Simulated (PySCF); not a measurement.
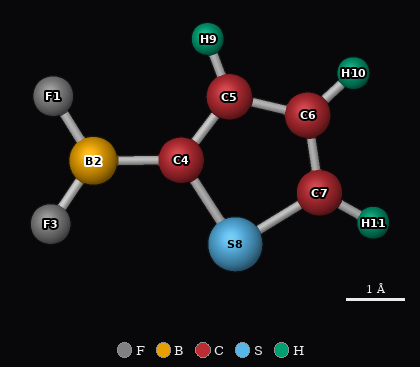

The structure as given in the input (ball-and-stick view, seen on its broad side; atoms are numbered from 1 in the order of the input). Bond lengths as drawn: B–C 1.53 Å, B–F 1.32 Å, C–C 1.36 to 1.40 Å, C–H 1.07 to 1.08 Å and C–S 1.71 to 1.74 Å.

## NMR shielding calculation of C$_{4}$H$_{3}$BF$_{2}$S

The run: NMR shielding calculation of C$_{4}$H$_{3}$BF$_{2}$S, SMILES FB(F)c1cccs1. Method and program: GIAO HSE06/6-31G NMR shielding, non-relativistic, gas phase (PySCF 2.14.0).

The geometry comes from this level: GFN2-xTB. It belongs to a series of runs on one base structure; here: HSE06/6-31G; guess huckel. Figures and captions count atoms from 1; the log counts them from 0 in places.

Input
```
{"job": {"kind": "nmr", "xc": "HSE06", "basis": "6-31G", "pop": true, "scf": {"guess": "huckel"}}, "charge": 0, "multiplicity": 1}
F      2.823419    -0.825727     0.670509
B      2.176347     0.199409     0.139806
F      2.956444     1.201624    -0.224747
C      0.655267     0.195236    -0.023263
C     -0.220356    -0.806972     0.335097
C     -1.563124    -0.510279     0.060238
C     -1.712447     0.719863    -0.508654
S     -0.222167     1.530174    -0.715751
H      0.115455    -1.724406     0.784151
H     -2.381789    -1.173304     0.273876
H     -2.621623     1.197053    -0.817226
```

The first line tells a small driver script what to run in PySCF; the rest is the geometry in Å.

Hardware: 1 CPU thread, shared host.

Command:
```bash
OMP_NUM_THREADS=1 python <driver script> task.json out
```

What the program printed
```
final grid: 107112 points
cycle   1  E = -768.1518591501  dE =  5.549e+00  |g| = 5.328e+00  |ddm| = 7.579e+00
cycle   2  E = -730.3019241060  dE =  3.785e+01  |g| = 8.363e+00  |ddm| = 3.278e+01
cycle   3  E = -764.9220221601  dE = -3.462e+01  |g| = 4.557e+00  |ddm| = 3.507e+01
cycle   4  E = -773.9060694786  dE = -8.984e+00  |g| = 3.074e+00  |ddm| = 1.490e+01
cycle   5  E = -775.6221787334  dE = -1.716e+00  |g| = 1.629e+00  |ddm| = 3.631e+00
cycle   6  E = -776.0182833597  dE = -3.961e-01  |g| = 1.118e+00  |ddm| = 2.610e+00
cycle   7  E = -776.3965459339  dE = -3.783e-01  |g| = 4.405e-01  |ddm| = 1.564e+00
cycle   8  E = -776.4364395066  dE = -3.989e-02  |g| = 1.371e-01  |ddm| = 4.899e-01
cycle   9  E = -776.4411568839  dE = -4.717e-03  |g| = 5.971e-02  |ddm| = 1.882e-01
cycle  10  E = -776.4418292104  dE = -6.723e-04  |g| = 1.743e-02  |ddm| = 6.697e-02
cycle  11  E = -776.4419182374  dE = -8.903e-05  |g| = 3.364e-03  |ddm| = 2.817e-02
cycle  12  E = -776.4419221440  dE = -3.907e-06  |g| = 1.147e-03  |ddm| = 7.282e-03
cycle  13  E = -776.4419223787  dE = -2.347e-07  |g| = 3.425e-04  |ddm| = 1.744e-03
cycle  14  E = -776.4419224128  dE = -3.409e-08  |g| = 1.029e-04  |ddm| = 6.072e-04
cycle  15  E = -776.4419224153  dE = -2.512e-09  |g| = 4.742e-05  |ddm| = 1.634e-04
cycle  16  E = -776.4419224159  dE = -5.550e-10  |g| = 6.125e-06  |ddm| = 5.418e-05
converged SCF energy = -776.4419224159

GIAO shielding tensors (ppm)
atom      isotropic    diamagn.    paramagn.     s11        s22        s33       span
  0 F      267.623     470.986    -203.364    111.846    303.720    387.301    275.455
  1 B       92.679     196.993    -104.313     82.658     95.500     99.880     17.222
  2 F      265.831     468.888    -203.057    107.763    302.984    386.746    278.982
  3 C       68.505     268.127    -199.622      8.444     43.537    153.534    145.090
  4 C       63.329     256.726    -193.397    -18.107     43.854    164.240    182.348
  5 C       78.782     257.624    -178.842      9.921     61.647    164.778    154.857
  6 C       59.185     271.369    -212.184    -25.356     45.712    157.199    182.555
  7 S      323.921    1058.755    -734.834    217.753    292.637    461.373    243.620
  8 H       24.897      31.051      -6.155     21.704     24.813     28.173      6.470
  9 H       25.642      29.484      -3.841     22.607     25.856     28.464      5.857
 10 H       25.305      31.267      -5.962     22.742     25.011     28.163      5.421
```

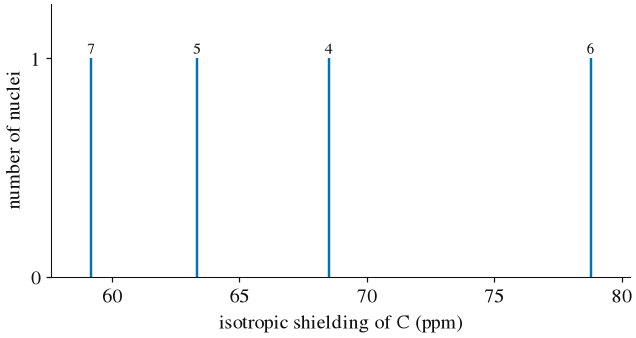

Isotropic shieldings of the carbon nuclei in this fixed geometry, labelled by atom number; shielding grows to the right, so chemical shift grows to the left. The least shielded is C7 (59.2 ppm), the most shielded C6 (78.8 ppm).

Key numbers

```csv
quantity,value
outcome,converged
total energy,−776.441922 hartree
HOMO,−7.09 eV
LUMO,−1.91 eV
dipole moment,3.37 D
"isotropic shielding, F",265.8 to 267.6 ppm
"isotropic shielding, B",92.7 ppm
"isotropic shielding, C",59.2 to 78.8 ppm
"isotropic shielding, S",323.9 ppm
"isotropic shielding, H",24.9 to 25.6 ppm
wall time,14 s
peak memory,0.5 GiB
```

Notes

Settings chosen away from the usual ones: HSE06/6-31G; guess huckel.

Hardware: one thread of Intel Xeon 6975P-C. The machine was shared with other jobs.
